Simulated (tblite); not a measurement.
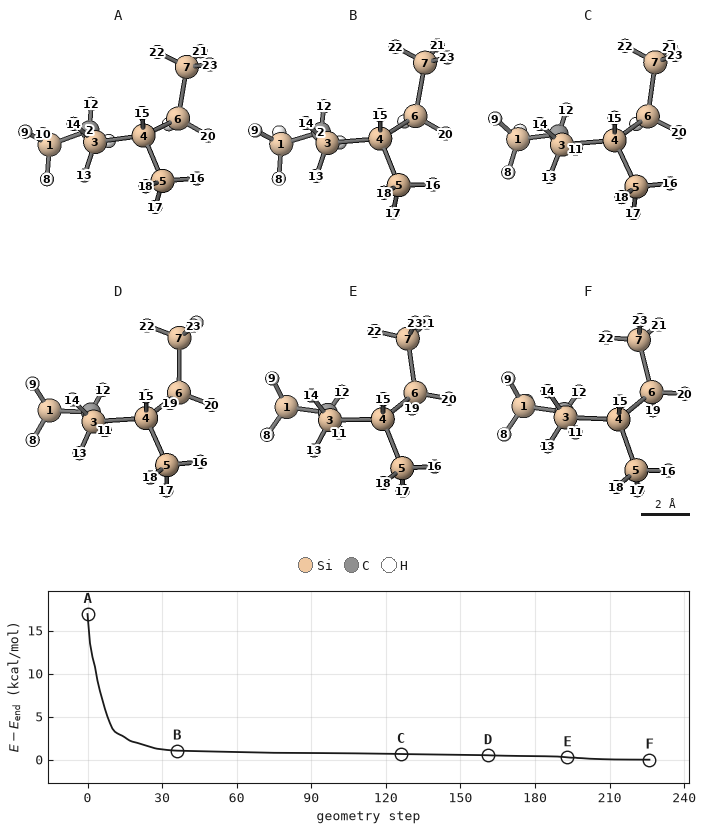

Frames of a relaxation of CH$_{16}$Si$_{6}$, marked on the history of the run. A ball-and-stick model, seen at a tilt.

These are results of GFN2-xTB geometry optimisation, gas phase in tblite 0.8.0, not measurements. 

### What happens along the run?

The atom that moves furthest after the best rigid fit is H23 (1.94 Å). By element the largest moves are H 1.94 Å, Si 0.96 Å, C 0.41 Å. Some distances before and after: Si4–Si6 2.199 → 2.342 Å, Si3–Si4 2.196 → 2.332 Å, Si4–Si5 2.245 → 2.328 Å, Si6–Si7 2.245 → 2.313 Å. Among the angles between lasting bonds that change: Si1–C2–Si3 106.2° → 116.3°, Si4–Si6–Si7 107.9° → 117.3°, Si4–Si5–H18 106.7° → 113.7°. Among other motions, groups turn about Si4–Si6 by about 40°, Si3–Si4 by about 25°, Si6–Si7 by about 25°. Over 226 geometry steps the energy falls by 16.9 kcal/mol. From step 0 to 36: H atoms move most (0.36 Å), energy −15.9 kcal/mol. From step 36 to 126: H9 moves most (0.56 Å), energy −0.39 kcal/mol. From step 126 to 161: H9 moves most (0.56 Å), energy −0.14 kcal/mol. From step 161 to 193: H atoms move most (0.60 Å), energy −0.24 kcal/mol. From step 193 to 226: H23 moves most (0.47 Å), energy −0.27 kcal/mol.

```json
{"step": "0", "E − E(0), kcal/mol": "0.00"}
{"step": "1", "E − E(0), kcal/mol": "-3.40"}
{"step": "2", "E − E(0), kcal/mol": "-5.00"}
{"step": "3", "E − E(0), kcal/mol": "-6.12"}
{"step": "4", "E − E(0), kcal/mol": "-7.73"}
{"step": "5", "E − E(0), kcal/mol": "-8.94"}
{"step": "6", "E − E(0), kcal/mol": "-10.00"}
{"step": "7", "E − E(0), kcal/mol": "-11.01"}
{"step": "8", "E − E(0), kcal/mol": "-11.90"}
{"step": "9", "E − E(0), kcal/mol": "-12.66"}
{"step": "10", "E − E(0), kcal/mol": "-13.31"}
{"step": "21", "E − E(0), kcal/mol": "-15.06"}
{"step": "33", "E − E(0), kcal/mol": "-15.82"}
{"step": "44", "E − E(0), kcal/mol": "-15.93"}
{"step": "55", "E − E(0), kcal/mol": "-16.00"}
{"step": "67", "E − E(0), kcal/mol": "-16.09"}
{"step": "78", "E − E(0), kcal/mol": "-16.14"}
{"step": "90", "E − E(0), kcal/mol": "-16.15"}
{"step": "101", "E − E(0), kcal/mol": "-16.17"}
{"step": "112", "E − E(0), kcal/mol": "-16.20"}
{"step": "124", "E − E(0), kcal/mol": "-16.26"}
{"step": "135", "E − E(0), kcal/mol": "-16.30"}
{"step": "146", "E − E(0), kcal/mol": "-16.33"}
{"step": "158", "E − E(0), kcal/mol": "-16.39"}
{"step": "169", "E − E(0), kcal/mol": "-16.47"}
{"step": "181", "E − E(0), kcal/mol": "-16.51"}
{"step": "192", "E − E(0), kcal/mol": "-16.63"}
{"step": "203", "E − E(0), kcal/mol": "-16.83"}
{"step": "215", "E − E(0), kcal/mol": "-16.91"}
{"step": "226", "E − E(0), kcal/mol": "-16.92"}
```

The GFN2-xTB geometry optimisation behind this (23 atoms in its input) took 3.4 s (wall time) on one thread of Arm Neoverse V1, with a peak memory of 0.18 GiB. The host was shared with other jobs, which can slow a run.
